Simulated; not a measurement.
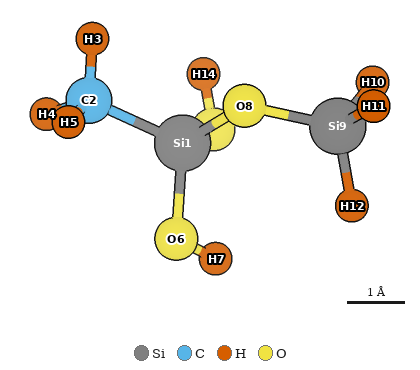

Figure 1. The starting structure (ball-and-stick view, seen at a tilt; atoms are numbered from 1 in the order of the input).

**Run report: CH8O3Si2, molecular dynamics (part 1 of 5)**

System: CH8O3Si2.
Method: RKS PBE0/STO-3G.

It belongs to a series of runs on one base structure; here: dynamics from the start. Figures and captions count atoms from 1; the log counts them from 0 in places.

Input file
```yaml
crystal:
  periodic: [false, false, false]
  atoms:
    - { symbol: Si, position_ang: [-0.263084, -0.082587, 0.334593] }
    - { symbol: C, position_ang: [0.323709, -0.036391, 2.103463] }
    - { symbol: H, position_ang: [-0.514644, -0.008633, 2.806109] }
    - { symbol: H, position_ang: [0.936829, -0.910948, 2.341455] }
    - { symbol: H, position_ang: [0.933768, 0.854594, 2.280549] }
    - { symbol: O, position_ang: [1.069992, 0.137607, -0.694071] }
    - { symbol: H, position_ang: [0.807597, -0.346404, -1.546848] }
    - { symbol: O, position_ang: [-1.382742, 1.160793, 0.190365] }
    - { symbol: Si, position_ang: [-2.232313, 1.342276, -1.263529] }
    - { symbol: H, position_ang: [-3.309406, 0.379193, -1.376084] }
    - { symbol: H, position_ang: [-2.80391, 2.668464, -1.252776] }
    - { symbol: H, position_ang: [-1.388374, 1.200993, -2.433727] }
    - { symbol: O, position_ang: [-0.949933, -1.55476, -0.181572] }
    - { symbol: H, position_ang: [-1.572489, -1.839398, 0.565973] }
basis:
  gaussian: { orbitals: STO-3G }
hamiltonian:
  xc: pbe0
md:
  timestep: 1.0
  n_steps: 150
  ensemble: nve
  temperature: 400.0
  initial_velocities: maxwell_boltzmann
  seed: 475820
  masses: [{ species: H, mass: 2.014 }]
```

Machine: 1 thread of Arm Neoverse V1, 24 GiB of memory available, shared host.

Run as:
```bash
dft run input.yaml --threads 1 --pin off --max-ram 2048MiB --backend cpu --events-out ev --progress --plain --runs-dir out
```

Log
```
Engine: dft, aarch64-unknown-linux-gnu
Functional definition: PBE0
  parameter a = 0.25
  parameter kappa = 0.804
  parameter beta = 0.06672455060314922
  exchange = (1 - a)*pbe_x(kappa = kappa, mu = beta*pi^2/3) + a*exact_x
  correlation = pbe_c(beta = beta)
648 factors; integrals over basis functions are off by at most 1.1e-5 eV
mean field evaluation 1: about -22766.8507 eV, gradient 3.7e1 eV
mean field evaluation 2: about -22767.5565 eV, gradient 3.6e1 eV
mean field evaluation 4: about -22771.5283 eV, gradient 1.5e0 eV
mean field evaluation 8: about -22771.5081 eV, gradient 7.3e-2 eV
mean field -22771.50815192 eV, -836.8374895005 hartree, gradient 1.4e-5 eV, S^2 0.000000; 0 other end points of the search recorded, 0 dependent functions left out
the calculation of the forces begins
reference -22771.50817257 eV, -836.8374902592 hartree; 33, 33 occupied and 13, 13 virtual orbitals, 648 factors
md step     0: t =     0.00 fs  T =   400.0 K  F+E_penalty+E_count = -22771.50815192 eV  E_kin = 0.620448 eV  conserved = -22770.88770393 eV  (23 SCF iters)
these checks for a lower state are left out or cut short: starts, cluster_reference, orbital_swaps, neighbouring_geometries, increment
648 factors; integrals over basis functions are off by at most 1.1e-5 eV
mean field evaluation 16: about -22771.4958 eV, gradient 1.3e0 eV
mean field -22771.47965532 eV, -836.8364422697 hartree, gradient 1.2e-5 eV, S^2 0.000000; 0 other end points of the search recorded, 0 dependent functions left out
the calculation of the forces begins
reference -22771.47967596 eV, -836.8364430281 hartree; 33, 33 occupied and 13, 13 virtual orbitals, 648 factors
md step     1: t =     1.00 fs  T =   382.5 K  F+E_penalty+E_count = -22771.47965532 eV  E_kin = 0.593274 eV  conserved = -22770.88638157 eV  (25 SCF iters)
[... from here on the SCF iterations and repeated set-up lines of each step are left out, up to the last step ...]
md step     2: t =     2.00 fs  T =   341.0 K  F+E_penalty+E_count = -22771.41303489 eV  E_kin = 0.528942 eV  conserved = -22770.88409327 eV  (25 SCF iters)
md step     3: t =     3.00 fs  T =   297.0 K  F+E_penalty+E_count = -22771.34317201 eV  E_kin = 0.460722 eV  conserved = -22770.88245040 eV  (25 SCF iters)
md step     4: t =     4.00 fs  T =   266.5 K  F+E_penalty+E_count = -22771.29566681 eV  E_kin = 0.413352 eV  conserved = -22770.88231432 eV  (25 SCF iters)
md step     5: t =     5.00 fs  T =   251.0 K  F+E_penalty+E_count = -22771.27287367 eV  E_kin = 0.389316 eV  conserved = -22770.88355787 eV  (25 SCF iters)
md step     6: t =     6.00 fs  T =   239.3 K  F+E_penalty+E_count = -22771.25617603 eV  E_kin = 0.371156 eV  conserved = -22770.88501987 eV  (26 SCF iters)
md step     7: t =     7.00 fs  T =   218.9 K  F+E_penalty+E_count = -22771.22453773 eV  E_kin = 0.339524 eV  conserved = -22770.88501399 eV  (26 SCF iters)
md step     8: t =     8.00 fs  T =   191.1 K  F+E_penalty+E_count = -22771.17944301 eV  E_kin = 0.296375 eV  conserved = -22770.88306759 eV  (27 SCF iters)
md step     9: t =     9.00 fs  T =   173.1 K  F+E_penalty+E_count = -22771.14988630 eV  E_kin = 0.268534 eV  conserved = -22770.88135276 eV  (26 SCF iters)
md step    10: t =    10.00 fs  T =   179.4 K  F+E_penalty+E_count = -22771.16040640 eV  E_kin = 0.278246 eV  conserved = -22770.88216016 eV  (26 SCF iters)
md step    11: t =    11.00 fs  T =   203.1 K  F+E_penalty+E_count = -22771.19933833 eV  E_kin = 0.314991 eV  conserved = -22770.88434766 eV  (26 SCF iters)
md step    12: t =    12.00 fs  T =   224.9 K  F+E_penalty+E_count = -22771.23418248 eV  E_kin = 0.348793 eV  conserved = -22770.88538904 eV  (26 SCF iters)
md step    13: t =    13.00 fs  T =   234.1 K  F+E_penalty+E_count = -22771.24792185 eV  E_kin = 0.363177 eV  conserved = -22770.88474494 eV  (26 SCF iters)
md step    14: t =    14.00 fs  T =   235.6 K  F+E_penalty+E_count = -22771.24896222 eV  E_kin = 0.365436 eV  conserved = -22770.88352637 eV  (26 SCF iters)
md step    15: t =    15.00 fs  T =   240.2 K  F+E_penalty+E_count = -22771.25547812 eV  E_kin = 0.372553 eV  conserved = -22770.88292473 eV  (25 SCF iters)
md step    16: t =    16.00 fs  T =   253.5 K  F+E_penalty+E_count = -22771.27671416 eV  E_kin = 0.393229 eV  conserved = -22770.88348481 eV  (25 SCF iters)
md step    17: t =    17.00 fs  T =   270.2 K  F+E_penalty+E_count = -22771.30408372 eV  E_kin = 0.419161 eV  conserved = -22770.88492322 eV  (26 SCF iters)
md step    18: t =    18.00 fs  T =   277.1 K  F+E_penalty+E_count = -22771.31592666 eV  E_kin = 0.429824 eV  conserved = -22770.88610232 eV  (24 SCF iters)
md step    19: t =    19.00 fs  T =   264.4 K  F+E_penalty+E_count = -22771.29559889 eV  E_kin = 0.410045 eV  conserved = -22770.88555401 eV  (27 SCF iters)
md step    20: t =    20.00 fs  T =   238.3 K  F+E_penalty+E_count = -22771.25287702 eV  E_kin = 0.369702 eV  conserved = -22770.88317498 eV  (27 SCF iters)
md step    21: t =    21.00 fs  T =   220.4 K  F+E_penalty+E_count = -22771.22331045 eV  E_kin = 0.341912 eV  conserved = -22770.88139865 eV  (25 SCF iters)
md step    22: t =    22.00 fs  T =   225.8 K  F+E_penalty+E_count = -22771.23254951 eV  E_kin = 0.350189 eV  conserved = -22770.88236075 eV  (25 SCF iters)
md step    23: t =    23.00 fs  T =   246.3 K  F+E_penalty+E_count = -22771.26669325 eV  E_kin = 0.382034 eV  conserved = -22770.88465902 eV  (26 SCF iters)
md step    24: t =    24.00 fs  T =   261.5 K  F+E_penalty+E_count = -22771.29134042 eV  E_kin = 0.405569 eV  conserved = -22770.88577178 eV  (26 SCF iters)
md step    25: t =    25.00 fs  T =   259.9 K  F+E_penalty+E_count = -22771.28830279 eV  E_kin = 0.403153 eV  conserved = -22770.88514989 eV  (26 SCF iters)
md step    26: t =    26.00 fs  T =   246.3 K  F+E_penalty+E_count = -22771.26580241 eV  E_kin = 0.382035 eV  conserved = -22770.88376777 eV  (27 SCF iters)
md step    27: t =    27.00 fs  T =   233.3 K  F+E_penalty+E_count = -22771.24460209 eV  E_kin = 0.361810 eV  conserved = -22770.88279184 eV  (26 SCF iters)
md step    28: t =    28.00 fs  T =   230.0 K  F+E_penalty+E_count = -22771.23963093 eV  E_kin = 0.356699 eV  conserved = -22770.88293241 eV  (25 SCF iters)
md step    29: t =    29.00 fs  T =   235.1 K  F+E_penalty+E_count = -22771.24873152 eV  E_kin = 0.364627 eV  conserved = -22770.88410464 eV  (26 SCF iters)
md step    30: t =    30.00 fs  T =   238.0 K  F+E_penalty+E_count = -22771.25447958 eV  E_kin = 0.369223 eV  conserved = -22770.88525649 eV  (26 SCF iters)
md step    31: t =    31.00 fs  T =   229.4 K  F+E_penalty+E_count = -22771.24078409 eV  E_kin = 0.355831 eV  conserved = -22770.88495281 eV  (26 SCF iters)
md step    32: t =    32.00 fs  T =   212.9 K  F+E_penalty+E_count = -22771.21347172 eV  E_kin = 0.330273 eV  conserved = -22770.88319867 eV  (25 SCF iters)
md step    33: t =    33.00 fs  T =   203.8 K  F+E_penalty+E_count = -22771.19832856 eV  E_kin = 0.316062 eV  conserved = -22770.88226699 eV  (25 SCF iters)
md step    34: t =    34.00 fs  T =   209.6 K  F+E_penalty+E_count = -22771.20862654 eV  E_kin = 0.325101 eV  conserved = -22770.88352594 eV  (26 SCF iters)
md step    35: t =    35.00 fs  T =   220.0 K  F+E_penalty+E_count = -22771.22639481 eV  E_kin = 0.341217 eV  conserved = -22770.88517791 eV  (26 SCF iters)
md step    36: t =    36.00 fs  T =   220.2 K  F+E_penalty+E_count = -22771.22688367 eV  E_kin = 0.341552 eV  conserved = -22770.88533191 eV  (26 SCF iters)
md step    37: t =    37.00 fs  T =   207.9 K  F+E_penalty+E_count = -22771.20658833 eV  E_kin = 0.322420 eV  conserved = -22770.88416854 eV  (23 SCF iters)
md step    38: t =    38.00 fs  T =   193.2 K  F+E_penalty+E_count = -22771.18253790 eV  E_kin = 0.299709 eV  conserved = -22770.88282871 eV  (27 SCF iters)
md step    39: t =    39.00 fs  T =   188.9 K  F+E_penalty+E_count = -22771.17529894 eV  E_kin = 0.293019 eV  conserved = -22770.88227968 eV  (25 SCF iters)
md step    40: t =    40.00 fs  T =   200.1 K  F+E_penalty+E_count = -22771.19334393 eV  E_kin = 0.310366 eV  conserved = -22770.88297758 eV  (25 SCF iters)
md step    41: t =    41.00 fs  T =   220.0 K  F+E_penalty+E_count = -22771.22588425 eV  E_kin = 0.341288 eV  conserved = -22770.88459669 eV  (26 SCF iters)
md step    42: t =    42.00 fs  T =   233.9 K  F+E_penalty+E_count = -22771.24865233 eV  E_kin = 0.362790 eV  conserved = -22770.88586248 eV  (26 SCF iters)
md step    43: t =    43.00 fs  T =   231.1 K  F+E_penalty+E_count = -22771.24381313 eV  E_kin = 0.358495 eV  conserved = -22770.88531847 eV  (27 SCF iters)
md step    44: t =    44.00 fs  T =   217.5 K  F+E_penalty+E_count = -22771.22061311 eV  E_kin = 0.337343 eV  conserved = -22770.88327034 eV  (25 SCF iters)
md step    45: t =    45.00 fs  T =   210.8 K  F+E_penalty+E_count = -22771.20915288 eV  E_kin = 0.326950 eV  conserved = -22770.88220326 eV  (25 SCF iters)
md step    46: t =    46.00 fs  T =   220.3 K  F+E_penalty+E_count = -22771.22504132 eV  E_kin = 0.341733 eV  conserved = -22770.88330845 eV  (26 SCF iters)
md step    47: t =    47.00 fs  T =   237.1 K  F+E_penalty+E_count = -22771.25259453 eV  E_kin = 0.367793 eV  conserved = -22770.88480122 eV  (26 SCF iters)
md step    48: t =    48.00 fs  T =   247.5 K  F+E_penalty+E_count = -22771.26895500 eV  E_kin = 0.383849 eV  conserved = -22770.88510637 eV  (27 SCF iters)
md step    49: t =    49.00 fs  T =   247.2 K  F+E_penalty+E_count = -22771.26786199 eV  E_kin = 0.383382 eV  conserved = -22770.88447977 eV  (26 SCF iters)
md step    50: t =    50.00 fs  T =   241.2 K  F+E_penalty+E_count = -22771.25793198 eV  E_kin = 0.374192 eV  conserved = -22770.88374047 eV  (26 SCF iters)
md step    51: t =    51.00 fs  T =   236.6 K  F+E_penalty+E_count = -22771.25043849 eV  E_kin = 0.367006 eV  conserved = -22770.88343256 eV  (25 SCF iters)
md step    52: t =    52.00 fs  T =   236.1 K  F+E_penalty+E_count = -22771.25001231 eV  E_kin = 0.366165 eV  conserved = -22770.88384720 eV  (26 SCF iters)
md step    53: t =    53.00 fs  T =   235.5 K  F+E_penalty+E_count = -22771.25005739 eV  E_kin = 0.365218 eV  conserved = -22770.88483926 eV  (27 SCF iters)
md step    54: t =    54.00 fs  T =   225.9 K  F+E_penalty+E_count = -22771.23592976 eV  E_kin = 0.350472 eV  conserved = -22770.88545792 eV  (26 SCF iters)
md step    55: t =    55.00 fs  T =   203.3 K  F+E_penalty+E_count = -22771.19982511 eV  E_kin = 0.315289 eV  conserved = -22770.88453638 eV  (23 SCF iters)
md step    56: t =    56.00 fs  T =   176.7 K  F+E_penalty+E_count = -22771.15665915 eV  E_kin = 0.274048 eV  conserved = -22770.88261106 eV  (26 SCF iters)
md step    57: t =    57.00 fs  T =   162.7 K  F+E_penalty+E_count = -22771.13446778 eV  E_kin = 0.252384 eV  conserved = -22770.88208344 eV  (26 SCF iters)
md step    58: t =    58.00 fs  T =   165.8 K  F+E_penalty+E_count = -22771.14079747 eV  E_kin = 0.257211 eV  conserved = -22770.88358660 eV  (27 SCF iters)
md step    59: t =    59.00 fs  T =   173.5 K  F+E_penalty+E_count = -22771.15410512 eV  E_kin = 0.269177 eV  conserved = -22770.88492825 eV  (26 SCF iters)
md step    60: t =    60.00 fs  T =   173.5 K  F+E_penalty+E_count = -22771.15382863 eV  E_kin = 0.269118 eV  conserved = -22770.88471104 eV  (26 SCF iters)
md step    61: t =    61.00 fs  T =   166.4 K  F+E_penalty+E_count = -22771.14175158 eV  E_kin = 0.258148 eV  conserved = -22770.88360380 eV  (26 SCF iters)
md step    62: t =    62.00 fs  T =   162.0 K  F+E_penalty+E_count = -22771.13400353 eV  E_kin = 0.251291 eV  conserved = -22770.88271203 eV  (27 SCF iters)
md step    63: t =    63.00 fs  T =   168.8 K  F+E_penalty+E_count = -22771.14435468 eV  E_kin = 0.261756 eV  conserved = -22770.88259820 eV  (26 SCF iters)
md step    64: t =    64.00 fs  T =   187.8 K  F+E_penalty+E_count = -22771.17459052 eV  E_kin = 0.291238 eV  conserved = -22770.88335220 eV  (27 SCF iters)
md step    65: t =    65.00 fs  T =   211.6 K  F+E_penalty+E_count = -22771.21288284 eV  E_kin = 0.328245 eV  conserved = -22770.88463766 eV  (26 SCF iters)
md step    66: t =    66.00 fs  T =   228.4 K  F+E_penalty+E_count = -22771.23982468 eV  E_kin = 0.354329 eV  conserved = -22770.88549607 eV  (27 SCF iters)
md step    67: t =    67.00 fs  T =   231.1 K  F+E_penalty+E_count = -22771.24343852 eV  E_kin = 0.358507 eV  conserved = -22770.88493166 eV  (27 SCF iters)
md step    68: t =    68.00 fs  T =   224.9 K  F+E_penalty+E_count = -22771.23253435 eV  E_kin = 0.348904 eV  conserved = -22770.88363038 eV  (27 SCF iters)
md step    69: t =    69.00 fs  T =   220.4 K  F+E_penalty+E_count = -22771.22552231 eV  E_kin = 0.341901 eV  conserved = -22770.88362108 eV  (26 SCF iters)
md step    70: t =    70.00 fs  T =   217.8 K  F+E_penalty+E_count = -22771.22273622 eV  E_kin = 0.337904 eV  conserved = -22770.88483204 eV  (26 SCF iters)
md step    71: t =    71.00 fs  T =   207.8 K  F+E_penalty+E_count = -22771.20747958 eV  E_kin = 0.322305 eV  conserved = -22770.88517426 eV  (27 SCF iters)
md step    72: t =    72.00 fs  T =   187.3 K  F+E_penalty+E_count = -22771.17457083 eV  E_kin = 0.290515 eV  conserved = -22770.88405559 eV  (26 SCF iters)
md step    73: t =    73.00 fs  T =   165.9 K  F+E_penalty+E_count = -22771.14002976 eV  E_kin = 0.257346 eV  conserved = -22770.88268355 eV  (24 SCF iters)
md step    74: t =    74.00 fs  T =   156.3 K  F+E_penalty+E_count = -22771.12454143 eV  E_kin = 0.242369 eV  conserved = -22770.88217225 eV  (26 SCF iters)
md step    75: t =    75.00 fs  T =   163.5 K  F+E_penalty+E_count = -22771.13630103 eV  E_kin = 0.253575 eV  conserved = -22770.88272599 eV  (26 SCF iters)
md step    76: t =    76.00 fs  T =   182.5 K  F+E_penalty+E_count = -22771.16697508 eV  E_kin = 0.283066 eV  conserved = -22770.88390869 eV  (26 SCF iters)
md step    77: t =    77.00 fs  T =   202.0 K  F+E_penalty+E_count = -22771.19824692 eV  E_kin = 0.313251 eV  conserved = -22770.88499550 eV  (27 SCF iters)
md step    78: t =    78.00 fs  T =   211.8 K  F+E_penalty+E_count = -22771.21361068 eV  E_kin = 0.328470 eV  conserved = -22770.88514106 eV  (27 SCF iters)
md step    79: t =    79.00 fs  T =   211.1 K  F+E_penalty+E_count = -22771.21140817 eV  E_kin = 0.327416 eV  conserved = -22770.88399252 eV  (27 SCF iters)
md step    80: t =    80.00 fs  T =   210.1 K  F+E_penalty+E_count = -22771.20868459 eV  E_kin = 0.325895 eV  conserved = -22770.88278948 eV  (26 SCF iters)
md step    81: t =    81.00 fs  T =   218.4 K  F+E_penalty+E_count = -22771.22220989 eV  E_kin = 0.338822 eV  conserved = -22770.88338823 eV  (25 SCF iters)
md step    82: t =    82.00 fs  T =   230.8 K  F+E_penalty+E_count = -22771.24319446 eV  E_kin = 0.357982 eV  conserved = -22770.88521290 eV  (26 SCF iters)
md step    83: t =    83.00 fs  T =   231.8 K  F+E_penalty+E_count = -22771.24555708 eV  E_kin = 0.359586 eV  conserved = -22770.88597129 eV  (26 SCF iters)
md step    84: t =    84.00 fs  T =   214.6 K  F+E_penalty+E_count = -22771.21793556 eV  E_kin = 0.332927 eV  conserved = -22770.88500874 eV  (26 SCF iters)
md step    85: t =    85.00 fs  T =   187.6 K  F+E_penalty+E_count = -22771.17443157 eV  E_kin = 0.290978 eV  conserved = -22770.88345391 eV  (26 SCF iters)
md step    86: t =    86.00 fs  T =   165.4 K  F+E_penalty+E_count = -22771.13898552 eV  E_kin = 0.256513 eV  conserved = -22770.88247291 eV  (25 SCF iters)
md step    87: t =    87.00 fs  T =   157.8 K  F+E_penalty+E_count = -22771.12728128 eV  E_kin = 0.244790 eV  conserved = -22770.88249106 eV  (25 SCF iters)
md step    88: t =    88.00 fs  T =   165.0 K  F+E_penalty+E_count = -22771.13928131 eV  E_kin = 0.255957 eV  conserved = -22770.88332440 eV  (25 SCF iters)
md step    89: t =    89.00 fs  T =   179.1 K  F+E_penalty+E_count = -22771.16212622 eV  E_kin = 0.277826 eV  conserved = -22770.88429976 eV  (27 SCF iters)
md step    90: t =    90.00 fs  T =   191.3 K  F+E_penalty+E_count = -22771.18118670 eV  E_kin = 0.296764 eV  conserved = -22770.88442276 eV  (27 SCF iters)
md step    91: t =    91.00 fs  T =   201.1 K  F+E_penalty+E_count = -22771.19520644 eV  E_kin = 0.311975 eV  conserved = -22770.88323151 eV  (26 SCF iters)
md step    92: t =    92.00 fs  T =   218.8 K  F+E_penalty+E_count = -22771.22147082 eV  E_kin = 0.339339 eV  conserved = -22770.88213218 eV  (23 SCF iters)
md step    93: t =    93.00 fs  T =   252.3 K  F+E_penalty+E_count = -22771.27457105 eV  E_kin = 0.391364 eV  conserved = -22770.88320721 eV  (26 SCF iters)
md step    94: t =    94.00 fs  T =   291.7 K  F+E_penalty+E_count = -22771.33820977 eV  E_kin = 0.452453 eV  conserved = -22770.88575643 eV  (25 SCF iters)
md step    95: t =    95.00 fs  T =   315.0 K  F+E_penalty+E_count = -22771.37553323 eV  E_kin = 0.488537 eV  conserved = -22770.88699577 eV  (26 SCF iters)
md step    96: t =    96.00 fs  T =   310.8 K  F+E_penalty+E_count = -22771.36811605 eV  E_kin = 0.482139 eV  conserved = -22770.88597662 eV  (26 SCF iters)
md step    97: t =    97.00 fs  T =   288.1 K  F+E_penalty+E_count = -22771.33090772 eV  E_kin = 0.446867 eV  conserved = -22770.88404097 eV  (25 SCF iters)
md step    98: t =    98.00 fs  T =   264.8 K  F+E_penalty+E_count = -22771.29353197 eV  E_kin = 0.410741 eV  conserved = -22770.88279102 eV  (26 SCF iters)
md step    99: t =    99.00 fs  T =   253.2 K  F+E_penalty+E_count = -22771.27560996 eV  E_kin = 0.392672 eV  conserved = -22770.88293757 eV  (26 SCF iters)
md step   100: t =   100.00 fs  T =   251.9 K  F+E_penalty+E_count = -22771.27497003 eV  E_kin = 0.390722 eV  conserved = -22770.88424796 eV  (25 SCF iters)
md step   101: t =   101.00 fs  T =   248.6 K  F+E_penalty+E_count = -22771.27133057 eV  E_kin = 0.385639 eV  conserved = -22770.88569156 eV  (26 SCF iters)
```

Time and hardware: the PBE0/STO-3G dynamics run behind this (14 atoms in its input) needed 9.2 min of wall time on one thread of Arm Neoverse V1. The machine was shared with other jobs. The program was a development build.
